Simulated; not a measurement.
# Work function of 1T-CoCl₂ under 1T-VTe₂

1T-CoCl₂ under 1T-VTe₂ between vacuum on both sides (PBEsol+U-D3(BJ), 18 × 18 k-points in the plane). The curve is the electrostatic potential energy of an electron, averaged over planes parallel to the surface; zero is the Fermi level.

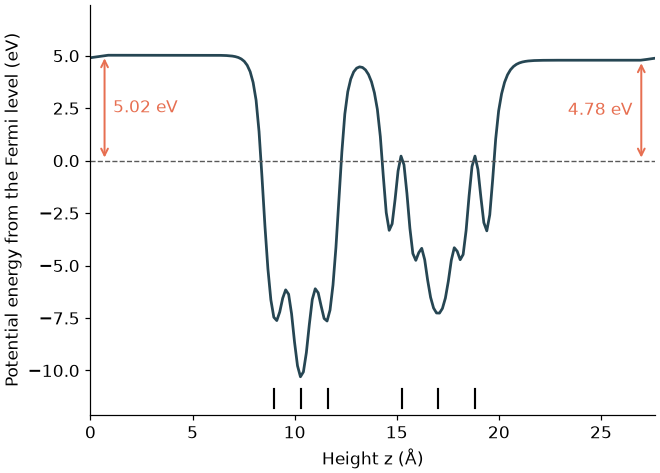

Away from the layers the potential is flat, and its height above the Fermi level is the work function: 4.78 eV on the upper face and 5.02 eV on the lower one. The difference of 0.24 eV is the step that the slab's dipole makes between its two sides. The ticks at the foot mark the six atomic layers, 9.8 Å from the first to the last. Near the atoms the curve depends on how their cores are smoothed; only its flat parts count here. Both sheets share one cell in the plane, so at least one of them is strained.

Unless a measurement is named, the values are calculated.

Run time: 11 min on 4 threads of Arm Neoverse V1, shared host (SCF, bands and DOS, PBEsol+U-D3(BJ), spin-polarised, VCoTe2Cl2, 6 atoms, k-mesh 18×18×1, cutoff 420 eV).
